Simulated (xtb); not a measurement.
**CHBrCl (SMILES Cl[CH]Br): GFN2-xTB**

Wanted: a geometry optimisation of CHBrCl. 

The calculation is run with xtb 6.7.1.

8 further runs of the same task are left out: 8 set aside as unsound or not needed.

**1. The molecule**

CHBrCl: 4 atoms, total charge 0, spin state doublet. As SMILES, `Cl[CH]Br`. Geometry: relaxed at PBE0-D4/def2-TZVP. The run starts from this shape.

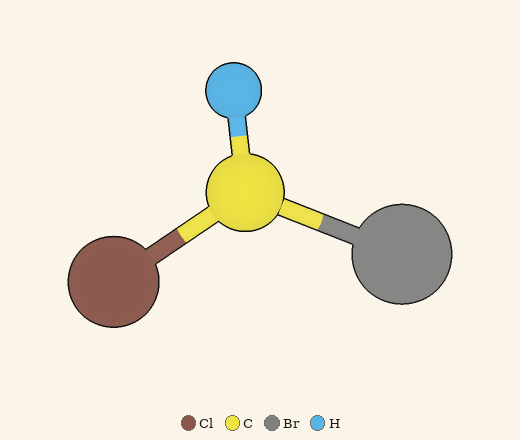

Viewed from a chosen angle; chlorine brown, carbon yellow, bromine grey, hydrogen blue.

**2. A geometry optimisation at GFN2-xTB**

File detailed.inp:

```
$chrg 0
$spin 1
$end
```

File mol.xyz:

```xyz
4

Cl    -1.47270     0.19900    -0.65420
C      0.03900     0.18370     0.09320
Br     0.75320    -1.40890     0.71040
H      0.73590     0.96590    -0.16980
```

Started as:

```sh
$ xtb mol.xyz --input detailed.inp -o vtight > xtb.out 2> xtb.err
```

The log of the run:

```text
* xtb version 6.7.1
   ID    Z sym.   atoms
    1   17 Cl     1
    2    6 C      2
    3   35 Br     3
    4    1 H      4

           -------------------------------------------------
          |                Calculation Setup                |
           -------------------------------------------------

          program call               : xtb mol.xyz --input detailed.inp -o vtight
          coordinate file            : mol.xyz
          omp threads                :                     1

           -------------------------------------------------
          |                 G F N 2 - x T B                 |
           -------------------------------------------------

      * Hamiltonian:
        H0-scaling (s, p, d)           1.850000    2.230000    2.230000
        zeta-weighting                 0.500000
      * Dispersion:
        s8                             2.700000
        a1                             0.520000
        a2                             5.000000
        s9                             5.000000
      * Repulsion:
        kExp                           1.500000    1.000000
        rExp                           1.000000
      * Coulomb:
        alpha                          2.000000
        third order                    shell-resolved
        anisotropic                    true
        a3                             3.000000
        a5                             4.000000
        cn-shift                       1.200000
        cn-exp                         4.000000
        max-rad                        5.000000

          ...................................................
          :                      SETUP                      :
          :.................................................:
          :  # basis functions                  25          :
          :  # atomic orbitals                  23          :
          :  # shells                            9          :
          :  # electrons                        19          :
          :  max. iterations                   250          :
          :  Hamiltonian                  GFN2-xTB          :
          :  restarted?                      false          :
          :  GBSA solvation                  false          :
          :  PC potential                    false          :
          :  electronic temp.          300.0000000     K    :
          :  accuracy                    1.0000000          :
          :  -> integral cutoff          0.2500000E+02      :
          :  -> integral neglect         0.1000000E-07      :
          :  -> SCF convergence          0.1000000E-05 Eh   :
          :  -> wf. convergence          0.1000000E-03 e    :
          :  Broyden damping             0.4000000          :
          :  net charge                          0          :
          :  unpaired electrons                  1          :
          ...................................................

 iter      E             dE          RMSdq      gap      omega  full diag
   1    -11.2200129 -0.112200E+02  0.472E+00    3.24       0.0  T
   2    -11.2312328 -0.112199E-01  0.342E+00    3.70       1.0  T
   3    -11.2359913 -0.475842E-02  0.161E+00    3.42       1.0  T
[... 10 lines of this table left out ...]
  14    -11.2384661 -0.480396E-09  0.178E-04    3.44     280.4  T

   *** convergence criteria satisfied after 14 iterations ***

         #    Occupation            Energy/Eh            Energy/eV
      -------------------------------------------------------------
         1        2.0000           -1.0874836             -29.5919
       ...           ...                  ...                  ...
         4        2.0000           -0.5462820             -14.8651
         5        2.0000           -0.5331448             -14.5076
         6        2.0000           -0.4999419             -13.6041
[... 8 lines of this table left out ...]
        15                         -0.0172379              -0.4691
       ...                                ...                  ...
        23                          0.5116727              13.9233
      -------------------------------------------------------------
                  HL-Gap            0.1264588 Eh            3.4411 eV
             Fermi-level           -0.3433938 Eh           -9.3442 eV

 SCC (total)                   0 d,  0 h,  0 min,  0.003 sec
 SCC setup                      ...        0 min,  0.000 sec (  2.231%)
 Dispersion                     ...        0 min,  0.000 sec (  0.661%)
 classical contributions        ...        0 min,  0.000 sec (  0.465%)
 integral evaluation            ...        0 min,  0.000 sec ( 14.341%)
 iterations                     ...        0 min,  0.002 sec ( 60.626%)
 molecular gradient             ...        0 min,  0.001 sec ( 18.927%)
 printout                       ...        0 min,  0.000 sec (  1.610%)

[... 3 lines left out ...]
         :: total energy             -11.202921336814 Eh    ::
[... 39 lines left out ...]
          :   energy convergence         0.1000000E-06 Eh   :
          :   grad. convergence          0.2000000E-03 Eh/α :
[... 25 lines left out ...]
 * total energy  :   -11.2029213 Eh     change       -0.4641976E-10 Eh
[... 16 lines left out ...]
 * total energy  :   -11.2029445 Eh     change       -0.2311327E-04 Eh
[... 16 lines left out ...]
 * total energy  :   -11.2030866 Eh     change       -0.1421257E-03 Eh
[... 16 lines left out ...]
 * total energy  :   -11.2030962 Eh     change       -0.9640165E-05 Eh
[... 16 lines left out ...]
 * total energy  :   -11.2030964 Eh     change       -0.1536823E-06 Eh
[... 14 lines left out ...]
 * total energy  :   -11.2030964 Eh     change       -0.1952404E-07 Eh
[... 4 lines left out ...]
   *** GEOMETRY OPTIMIZATION CONVERGED AFTER 6 ITERATIONS ***
[... 2 lines left out ...]
 total energy gain   :        -0.0001751 Eh       -0.1098 kcal/mol
[... 15 lines left out ...]
 final structure:
[... 23 lines left out ...]
          |                Final Singlepoint                |
[... 18 lines left out ...]
          :  -> SCF convergence          0.1000000E-05 Eh   :
          :  -> wf. convergence          0.1000000E-03 e    :
[... 5 lines left out ...]
 iter      E             dE          RMSdq      gap      omega  full diag
   1    -11.2379674 -0.112380E+02  0.487E-04    3.57       0.0  T
   2    -11.2379674 -0.141307E-09  0.429E-04    3.57     116.7  T
   3    -11.2379674 -0.109154E-09  0.371E-04    3.57     134.8  T

   *** convergence criteria satisfied after 3 iterations ***

         #    Occupation            Energy/Eh            Energy/eV
      -------------------------------------------------------------
         1        2.0000           -1.0877317             -29.5987
       ...           ...                  ...                  ...
         4        2.0000           -0.5459853             -14.8570
         5        2.0000           -0.5327074             -14.4957
         6        2.0000           -0.4995874             -13.5945
[... 8 lines of this table left out ...]
        15                         -0.0176064              -0.4791
       ...                                ...                  ...
        23                          0.4910432              13.3620
      -------------------------------------------------------------
                  HL-Gap            0.1310897 Eh            3.5671 eV
             Fermi-level           -0.3457187 Eh           -9.4075 eV

 SCC (total)                   0 d,  0 h,  0 min,  0.001 sec
 SCC setup                      ...        0 min,  0.000 sec (  2.413%)
 Dispersion                     ...        0 min,  0.000 sec (  0.532%)
 classical contributions        ...        0 min,  0.000 sec (  0.287%)
 integral evaluation            ...        0 min,  0.000 sec ( 29.393%)
 iterations                     ...        0 min,  0.000 sec ( 23.119%)
 molecular gradient             ...        0 min,  0.000 sec ( 37.585%)
 printout                       ...        0 min,  0.000 sec (  3.130%)

         :::::::::::::::::::::::::::::::::::::::::::::::::::::
         ::                     SUMMARY                     ::
         :::::::::::::::::::::::::::::::::::::::::::::::::::::
         :: total energy             -11.203096389641 Eh    ::
         :: gradient norm              0.000048069571 Eh/a0 ::
         :: HOMO-LUMO gap              3.567132168364 eV    ::
         ::.................................................::
         :: SCC energy               -11.237967309455 Eh    ::
         :: -> isotropic ES            0.002685972421 Eh    ::
         :: -> anisotropic ES         -0.000102991768 Eh    ::
         :: -> anisotropic XC         -0.000673374281 Eh    ::
         :: -> dispersion             -0.002277393067 Eh    ::
         :: repulsion energy           0.034870919814 Eh    ::
         :: add. restraining           0.000000000000 Eh    ::
         :: total charge              -0.000000000000 e     ::
         :::::::::::::::::::::::::::::::::::::::::::::::::::::

           -------------------------------------------------
          |                Property Printout                |
           -------------------------------------------------

    * Orbital Energies and Occupations

         #    Occupation            Energy/Eh            Energy/eV
      -------------------------------------------------------------
         1        2.0000           -1.0877317             -29.5987
         2        2.0000           -0.8610564             -23.4305
         3        2.0000           -0.6180919             -16.8191
[... 17 lines of this table left out ...]
        21                          0.1833608               4.9895
       ...                                ...                  ...
        23                          0.4910432              13.3620
      -------------------------------------------------------------
                  HL-Gap            0.1310897 Eh            3.5671 eV
             Fermi-level           -0.3457187 Eh           -9.4075 eV

     #   Z          covCN         q      C6AA      α(0)
     1  17 Cl       1.080    -0.063   101.155    15.387
     2   6 C        2.737     0.050    26.866     8.486
     3  35 Br       1.108    -0.070   186.948    22.046
     4   1 H        0.927     0.084     1.939     2.178

 Mol. C6AA /au·bohr⁶  :        917.911041
 Mol. C8AA /au·bohr⁸  :      42578.158896
 Mol. α(0) /au        :         48.096952

Wiberg/Mayer (AO) data.
largest (>0.10) Wiberg bond orders for each atom

 ---------------------------------------------------------------------------
     #   Z sym  total        # sym  WBO       # sym  WBO       # sym  WBO
 ---------------------------------------------------------------------------
     1  17 Cl   1.312 --     2 C    1.194     3 Br   0.106
     2   6 C    3.391 --     3 Br   1.232     1 Cl   1.194     4 H    0.965
     3  35 Br   1.355 --     2 C    1.232     1 Cl   0.106
     4   1 H    0.993 --     2 C    0.965
 ---------------------------------------------------------------------------

Topologies differ in total number of bonds
Writing topology from bond orders to xtbtopo.mol

molecular dipole:
                 x           y           z       tot (Debye)
 q only:        0.195       0.332      -0.030
   full:       -0.173       0.698      -0.401       2.092
molecular quadrupole (traceless):
                xx          xy          yy          xz          yz          zz
 q only:       -0.251       0.816       0.112      -0.591       0.343       0.139
  q+dip:        1.008       3.167      -1.806      -1.439       1.604       0.798
   full:        1.035       2.526      -1.784      -0.971       1.470       0.748

           -------------------------------------------------
          |                Geometry Summary                 |
           -------------------------------------------------

      molecular mass/u    :      128.3751420
   center of mass at/Å    :        0.0751222      -0.7966957       0.2627388
  moments of inertia/u·Å² :        0.1181791E+02   0.2371705E+03   0.2485788E+03
rotational constants/cm⁻¹ :        0.1426448E+01   0.7107812E-01   0.6781606E-01

 * 3 selected distances

     #   Z          #   Z                                           value/Å
     1  17 Cl       2   6 C                                       1.6930127
     2   6 C        3  35 Br                                      1.8619685 (max)
     2   6 C        4   1 H                                       1.0769965 (min)

 * 3 distinct bonds (by element types)

   Z      Z             #   av. dist./Å        max./Å        min./Å
   1 H    6 C           1     1.0769965     1.0769965     1.0769965
   6 C   17 Cl          1     1.6930127     1.6930127     1.6930127
   6 C   35 Br          1     1.8619685     1.8619685     1.8619685

optimized geometry written to: xtbopt.xyz

           -------------------------------------------------
          | TOTAL ENERGY              -11.203096389641 Eh   |
          | GRADIENT NORM               0.000048069571 Eh/α |
          | HOMO-LUMO GAP               3.567132168364 eV   |
           -------------------------------------------------

------------------------------------------------------------------------
------------------------------------------------------------------------
 total:
 * wall-time:     0 d,  0 h,  0 min,  0.021 sec
 *  cpu-time:     0 d,  0 h,  0 min,  0.021 sec
 * ratio c/w:     0.993 speedup
 SCF:
 * wall-time:     0 d,  0 h,  0 min,  0.003 sec
 *  cpu-time:     0 d,  0 h,  0 min,  0.003 sec
 * ratio c/w:     0.988 speedup
 ANC optimizer:
 * wall-time:     0 d,  0 h,  0 min,  0.012 sec
 *  cpu-time:     0 d,  0 h,  0 min,  0.011 sec
 * ratio c/w:     0.991 speedup
```

Standard error:

```text
normal termination of xtb
```

It also wrote xtbopt.xyz:

```text
4
 energy: -11.203096389641 gnorm: 0.000048069571 xtb: 6.7.1
Cl          -1.46952647192882        0.19628680189493       -0.66513187019026
C            0.02682716266976        0.20321522264397        0.12680826746089
Br           0.75936619014243       -1.40961199936514        0.70048160576310
H            0.73873311911662        0.94980997482623       -0.18255800303373
```

It took 0.042 s on 1 thread of AMD EPYC 9R45 (Zen 5), shared host.

Steps, from the record of the run:

| step | energy from the first frame kept (eV) |
| --- | --- |
| 0 | 0.0000 |
| 1 | -0.0006 |
| 2 | -0.0045 |
| 3 | -0.0048 |
| 4 | -0.0048 |
| 5 | -0.0048 |

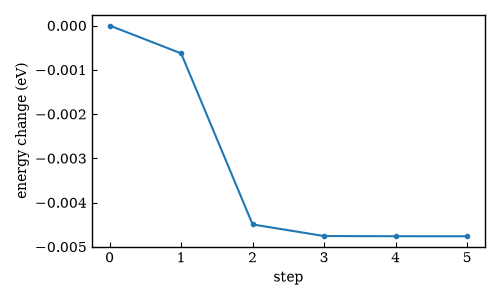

Energy along the run.

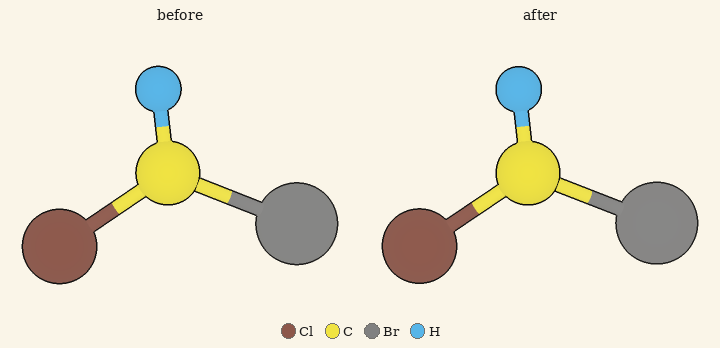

Before and after, at one scale.

After the run. Bond lengths: Cl1–C2 1.693 Å, C2–Br3 1.862 Å, C2–H4 1.077 Å. Angles: Cl1–C2–Br3 119.2°, Cl1–C2–H4 116.9°, Br3–C2–H4 115.4°.

**3. Results**

At GFN2-xTB:

| quantity | value |
| --- | --- |
| total energy at the end | -11.20310 Eh |
| dipole moment | 2.09 D |
| HOMO energy (partly filled) | -9.75 eV |
| LUMO energy | -6.19 eV |
| dispersion energy | -5.98 kJ/mol |
| mean polarisability (D4 model) | 48.1 bohr³ |

What this shows: At the final geometry: Bond lengths: Cl1–C2 1.693 Å, C2–Br3 1.862 Å, C2–H4 1.077 Å. Angles: Cl1–C2–Br3 119.2°, Cl1–C2–H4 116.9°, Br3–C2–H4 115.4°. The optimisation took 6 steps and changed the energy by -0.005 eV.
